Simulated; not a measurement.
TiO₂: single-point calculation

The run: single-point calculation of TiO₂ (6 atoms in the cell). Method and program: DFT, r2SCAN, plane waves, PAW, no spin polarisation.

The structure was built on a prototype by a generator; it need not be a known phase. Figures and captions count atoms from 1; the log counts them from 0 in places.

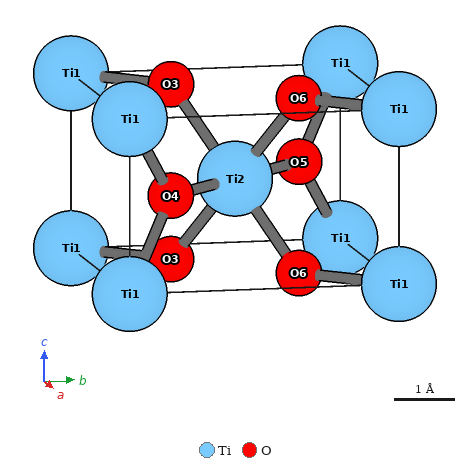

The structure (ball-and-stick view of the cell of the calculation, seen slightly off an axis; atoms are numbered from 1 in the order of the input).

### Summary

- outcome: converged
- space group (tolerance 0.01 Å): P4₂/mnm (136)
- electrons treated: 48
- free energy: −7259.3281 eV
- Fermi energy: 10.273 eV
- pressure: 14.40 GPa
- largest force (length of the vector): 0.550 eV/Å
- hardware: 8 threads of Intel Xeon @ 2.50GHz (Skylake/Cascade Lake), 189 GiB of memory available, shared host
- wall time: 2.6 s (CPU time 9.4 s)
- peak memory: 0.4 GiB

Settings chosen away from the usual ones: basis.ecutwfc = "200 eV". These settings are looser than, or depart from, a standard set-up, so the numbers are not reference values for this system. Warnings of the run: the cutoff is below the recommended one.

### Input
```yaml
crystal:
  lattice:
    - [4.594227901, 0.0, 0.0]
    - [0.0, 4.594227901, 0.0]
    - [0.0, 0.0, 2.9587059786]
  atoms:
    - { symbol: Ti, position: [0.0, 0.0, 0.0] }
    - { symbol: Ti, position: [0.5, 0.5, 0.5] }
    - { symbol: O, position: [0.30496, 0.30496, 0.0] }
    - { symbol: O, position: [0.80496, 0.19504, 0.5] }
    - { symbol: O, position: [0.19504, 0.80496, 0.5] }
    - { symbol: O, position: [0.69504, 0.69504, 0.0] }
basis:
  ecutwfc: "200 eV"
  ecutrho_ratio: 4
kpoints:
  mp_grid: { grid: [6, 6, 10] }
hamiltonian:
  xc: r2scan
scf:
  occupations: { method: gaussian, width: 0.05 }
output:
  forces: true
  stress: true
```

Run as:
```bash
dft run input.yaml --threads 8 --pin off --max-ram 15360MiB --backend cpu --events-out ev --progress --plain --runs-dir out
```

### What the program printed
```
Warning: basis.ecutwfc = 200 eV is below the records' recommended 500 eV, and the density's cutoff is lower with it unless basis.ecutrho_ratio is high enough to keep the records' density cutoff: compare with a run at a higher cutoff
Warning: basis.ecutrho_ratio = 4 (ecutrho = 800 eV) is below the records' recommended 2000 eV
Engine: dft, x86_64-unknown-linux-gnu
Pseudopotentials: kind: paw
Pseudopotential: Ti, paw, valence charge 12, recommended cutoff 500 eV (meta_gga), Ti.paw
Pseudopotential: O, paw, valence charge 6, recommended cutoff 500 eV (meta_gga), O.paw
Functional definition: r2SCAN
  parameter k0 = 0.174
  parameter k1 = 0.065
  parameter a1 = 4.9479
  exchange = r2scan_x(k0 = k0, k1 = k1, a1 = a1)
  correlation = r2scan_c
Crystal: 6 atoms, lattice volume = 62.449 Å³
Basis set: ecut = 200 eV, 415 PW (Γ), exchange–correlation on 96×96×60 points (64 copies of the dense FFT grid, shifted against one another)
Bands: 30, of which v1, the nominal top of the filled ones, is band 24 counted from 1 (23 counted from 0)
Symmetry: 16 space group operations
Space group: P42/mnm (ITA 136), of the structure as read, at distance tolerance 4.0e-5 Å
k-points: 60 of 360
Non-local potential: Ti, projectors of the file, l = 0: 3, l = 1: 2, l = 2: 3, l = 3: 1
Non-local potential: O, projectors of the file, l = 0: 2, l = 1: 2, l = 2: 1
PAW form: soft (Blöchl's): semilocal exchange-correlation on the pseudo side does not see the compensation charge
PAW frozen core: Ti, regenerated for the run's functional (the file was generated under x = pbe(κ = 0.804, μ = 0.2195149727645171), c = pbe(β = 0.06672455060314922))
PAW frozen core: O, regenerated for the run's functional (the file was generated under x = pbe(κ = 0.804, μ = 0.2195149727645171), c = pbe(β = 0.06672455060314922))
PAW one-centre angular grid: Ti, 590 points (default); XC on 160 Gauss nodes
PAW one-centre angular grid: O, 302 points (default); XC on 160 Gauss nodes
Initial density: superposition of atomic densities (neutral atoms: chi_scale 0, normalization atom), corrected by the library's trained network
Initial wavefunctions: pseudopotential atomic-orbital guess
Functional: x = r2scan, c = r2scan; τ floored in thin density (d = 2e-4 eV/Å³)
SCF iter   1: F=—  HF=-7260.857401 eV  |F-HF|=—  |Δ(HF+E_count)|=         —  Δρ=1.46e-1  dr2=4.58e0  dr2_τ=7.55e-1  ethr=1.77e-3  ⟨swp⟩=4.5  Hψ=7201  notcnv=0
preconditioner: auto → Resta (q_TF=auto, 2.611 Å⁻¹)  ε∞=6.8  [insulator: Δε(μ)=1.812 eV  Ē_g=10.997 eV  σ=0.050 eV  W_gap=1.00  n_scr=18 (ndim 8)  ℏωp=26.6 eV  f_vac=0.021  D(μ)=0.00/eV (n_scr^D=0)  ε∞_Penn≈6.8]
SCF iter   2: F=—  HF=-7259.482941 eV  |F-HF|=—  |Δ(HF+E_count)|=    1.37e0  Δρ=5.87e-2  dr2=6.85e-1  dr2_τ=1.63e-1  ethr=1.77e-3  ⟨swp⟩=2.0  Hψ=3987  notcnv=0  defer=93
SCF iter   3: F=—  HF=-7259.317208 eV  |F-HF|=—  |Δ(HF+E_count)|=   1.66e-1  Δρ=1.88e-2  dr2=1.03e-1  dr2_τ=4.21e-2  ethr=1.43e-3  ⟨swp⟩=2.1  Hψ=3424  notcnv=0  defer=93
SCF iter   4: F=—  HF=-7259.321964 eV  |F-HF|=—  |Δ(HF+E_count)|=   4.76e-3  Δρ=6.01e-3  dr2=8.41e-3  dr2_τ=2.69e-3  ethr=2.15e-4  ⟨swp⟩=2.0  Hψ=2803  notcnv=0  defer=93
SCF iter   5: F=—  HF=-7259.328179 eV  |F-HF|=—  |Δ(HF+E_count)|=   6.22e-3  Δρ=1.11e-3  dr2=6.83e-4  dr2_τ=4.64e-5  ethr=1.75e-5  ⟨swp⟩=2.1  Hψ=3135  notcnv=0  defer=93
SCF iter   6: F=—  HF=-7259.328119 eV  |F-HF|=—  |Δ(HF+E_count)|=   5.92e-5  Δρ=2.71e-4  dr2=2.84e-5  dr2_τ=3.44e-6  ethr=1.42e-6  ⟨swp⟩=2.0  Hψ=2667  notcnv=0  defer=93
SCF iter   7: F=—  HF=-7259.328113 eV  |F-HF|=—  |Δ(HF+E_count)|=   6.08e-6  Δρ=3.50e-5  dr2=4.87e-7  dr2_τ=4.91e-8  ethr=5.92e-8  ⟨swp⟩=2.0  Hψ=2707  notcnv=0  defer=93
SCF iter   8: F=-7259.328113 eV  HF=-7259.328113 eV  |F-HF|=3.09e-8  |Δ(HF+E_count)|=   7.98e-8  Δρ=8.25e-6  dr2=4.29e-8  dr2_τ=2.89e-9  ethr=2.08e-10  ⟨swp⟩=4.0  Hψ=5598  notcnv=0
SCF 1 converged in 8 iterations: F = -7259.328113 eV  dr2 = 4.29e-8
  greatest PAW one-centre occupation: 1.092 electrons in one spin orbital (limit 2), on the Ti atom at site 1 (counted from 0), in its partial waves of l = 1
SCF converged after 8 iterations
Free energy (F): -7259.328113 eV
Harris-Foulkes:  -7259.328113 eV  (|F-HF|=3.09e-8)
Internal energy: -7259.328113 eV  (E = F + TS)
E sigma→0 (E₀):  -7259.328113 eV
Fermi energy:    10.272688 eV
--- Per-component energies (eV) ---
  E_band       = -460.796735
  E_kinetic    = 1318.075872
  E_local      = -3015.396937  (includes V_loc(G=0)·N_el)
  E_nonlocal   = 131.712899
  E_hartree    = 1131.173786
  E_xc         = -504.309645
  E_vxc        = -724.229559  (∫ρ·V_xc dr)
  E_paw        = -2724.525331  (= ΣΔE_a)
  E_vpaw       = -481.229874  (= ΣTr[D̂ρ^β])
  E_aug_tail   = 0.082980  (compensation charges beyond the density's cutoff)
  E_vtau       = 47.841352  (kinetic-family band-sum trace: ∫τ·v_τ [+ j·A + Jᵃ·Aᵃ] dr)
  E_ewald      = -3595.507060
  E_core_change = -0.634678  (= ΣΔE_core)
  E_smearing   = -0.000000  (= −TS)
  E_closure    = 0.000000  (closes the sum)
  Σ components = -7259.328113   (vs F -7259.328113, Δ=0.00e0)
--- Forces (eV/Å), atoms counted from 1 ---
  atom   1  Ti     0.00000000    -0.00000000     0.00000000
  atom   2  Ti     0.00000000     0.00000000     0.00000000
  atom   3  O     -0.38888506    -0.38888506     0.00000000
  atom   4  O     -0.38888506     0.38888506     0.00000000
  atom   5  O      0.38888506    -0.38888506     0.00000000
  atom   6  O      0.38888506     0.38888506     0.00000000
  max |Σ_I F_I| component: 1.11e-16 eV/Å
--- Stress (GPa, compression-positive) ---
       11.505825       0.000000       0.000000
        0.000000      11.505825       0.000000
        0.000000       0.000000      20.189747
  P = ⅓ Tr σ = 14.4005 GPa (144.005 kbar)
```
